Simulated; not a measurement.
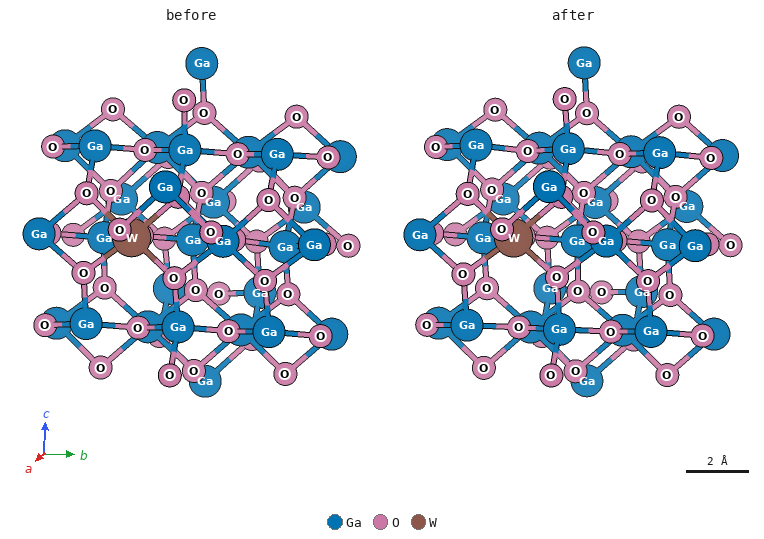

The structure of a defect cell of composition Ga₄₇O₇₂W before (left) and after (right) a relaxation, at one scale.

The picture is a ball-and-stick view of the atoms within 5.8 Å of the atom that moves most (axes of the cell of the calculation), seen slightly off an axis.

These are results of DFT, PBEsol, PAW, plane waves, not measurements. Settings: plane-wave cutoff 420 eV; k-point mesh 1 × 1 × 1; mesh shifted by (0.25, 0.25, 0.25); collinear spin; atoms relaxed in a fixed cell; force threshold 0.03 eV/Å; at most 80 steps.

Summarise the run.

Answer. Over 9 geometry steps the energy falls by 1.837 eV per cell of the calculation. The largest force component goes from 2.3 to 0.025 eV/Å. A Ga atom moves most: 0.10 Å roughly along [−2 3 −1]. By element the largest moves are Ga 0.10 Å, O 0.08 Å, W 0.01 Å. The cell stays as it was. Among the contacts that change: Ga–O 1.735 → 1.838 Å, Ga–O 1.930 → 1.835 Å, Ga–O 1.801 → 1.889 Å, O–W 1.950 → 2.028 Å. Among the angles between lasting bonds that change: Ga–O–Ga 123.0° → 128.4°, O–Ga–O 108.7° → 104.1°, O–Ga–O 104.4° → 109.0°. Cost: 16 s on 1 × NVIDIA GB200 with 8 threads of Arm Neoverse-V2, peak memory 2.3 GiB.
